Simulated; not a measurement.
# SrGe3Ir: a trial structure relaxed

Aim: relax SrGe3Ir from this start, tetragonal perovskite type (P4mm, No. 99), and see where it ends.

Method: DFT PBE, scalar-relativistic, plane waves, PAW.

## 1. The structure to begin with

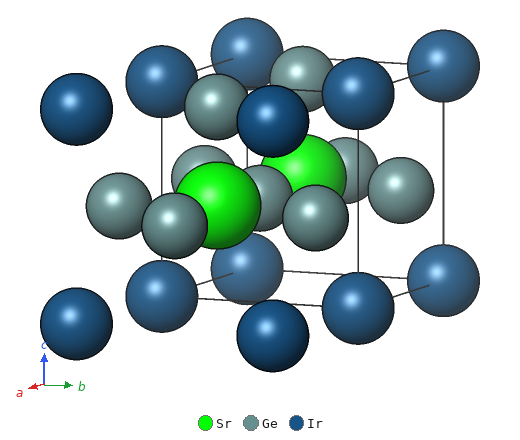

The starting structure, seen slightly off an axis (strontium green, germanium teal, iridium blue). 2×1×1 cells are drawn. Atoms on the faces are drawn again on the opposite ones.

Coordinates:

```cif
data_structure
_symmetry_space_group_name_H-M 'P4mm'
_symmetry_Int_Tables_number 99
_cell_length_a 4.5299
_cell_length_b 4.5299
_cell_length_c 4.5866
_cell_angle_alpha 90.000
_cell_angle_beta 90.000
_cell_angle_gamma 90.000
_cell_volume 94.12
loop_
_atom_site_label
_atom_site_type_symbol
_atom_site_symmetry_multiplicity
_atom_site_Wyckoff_symbol
_atom_site_fract_x
_atom_site_fract_y
_atom_site_fract_z
_atom_site_occupancy
Sr1 Sr 1 b 0.50000 0.50000 0.51500 1
Ge1 Ge 1 b 0.50000 0.50000 0.97500 1
Ge2 Ge 2 c 0.00000 0.50000 0.48500 1
Ir1 Ir 1 a 0.00000 0.00000 0.00000 1
```

## 2. Probe: one point at the start

Contents of input.yaml:

```yaml
crystal:
  lattice:
    - [4.5298591919, 0.0, 0.0]
    - [0.0, 4.5298591919, 0.0]
    - [0.0, 0.0, 4.5866243447]
  atoms:
    - { symbol: Sr, position: [0.5, 0.5, 0.515] }
    - { symbol: Ge, position: [0.5, 0.5, 0.975] }
    - { symbol: Ge, position: [0.0, 0.5, 0.485] }
    - { symbol: Ge, position: [0.5, 0.0, 0.485] }
    - { symbol: Ir, position: [0.0, 0.0, 0.0] }
basis:
  ecutwfc: 420
kpoints:
  mp_grid: { grid: [4, 4, 4] }
hamiltonian:
  xc: pbe
scf:
  occupations: { method: gaussian, width: 0.1 }
  lower_state_search: "off"
output:
  forces: true
  stress: true
  eigenvalues: true
```

Launch:

```console
$ dft run input.yaml --threads 1 --pin off --max-ram 2560MiB --backend cpu --events-out ev --progress --plain --runs-dir out
```

What it wrote, shortened:

```text
Warning: RAYON_NUM_THREADS=1 ignored (pool sized by the plan → 1); use --threads N
[...]
Pseudopotentials: kind: paw
Pseudopotential: Sr, paw, valence charge 10, recommended cutoff 420 eV (normal), Sr.paw
Pseudopotential: Ge, paw, valence charge 14, recommended cutoff 420 eV (normal), Ge.paw
Pseudopotential: Ir, paw, valence charge 17, recommended cutoff 420 eV (normal), Ir.paw
Functional definition: PBE
[...]
Crystal: 5 atoms, lattice volume = 94.116 Å³
Basis set: ecut = 420 eV, 1847 PW (Γ), exchange–correlation on 64×64×64 points (8 copies of the dense FFT grid, shifted against one another)
Bands: 42, of which v1, the nominal top of the filled ones, is band 35 counted from 1 (34 counted from 0)
Symmetry: 8 space group operations
[...]
SCF converged after 7 iterations
Free energy (F): -28350.266098 eV
[...]
E sigma→0 (E₀):  -28350.259843 eV
Entropy (-TS):   -0.012512 eV (-2.502 meV/atom)
Fermi energy:    13.044640 eV
[...]
--- Forces (eV/Å), atoms counted from 1 ---
  atom   1  Sr     0.00000000     0.00000000    -6.52329656
  atom   2  Ge    -0.00000000     0.00000000     7.74361228
  atom   3  Ge     0.00000000     0.00000000    -0.72537370
  atom   4  Ge    -0.00000000     0.00000000    -0.72537370
  atom   5  Ir     0.00000000     0.00000000     0.23053530
[...]
--- Stress (GPa, compression-positive) ---
       31.026328       0.000000      -0.000000
        0.000000      31.026328       0.000000
       -0.000000       0.000000      33.282522
  P = ⅓ Tr σ = 31.7784 GPa (317.784 kbar)
--- Band table (eV; the first three rows and the last of 18) ---
[...]
```

Wall time 6.2 s (1 thread of Arm Neoverse V1, shared host); peak memory 0.34 GiB.

The probe gives pressure 31.8 GPa, largest force 7.74 eV/Å, gap on this mesh none (metal). Stress or forces are large, so a loose relaxation on a coarse mesh comes first.

(Continued in part 2 of 3.)
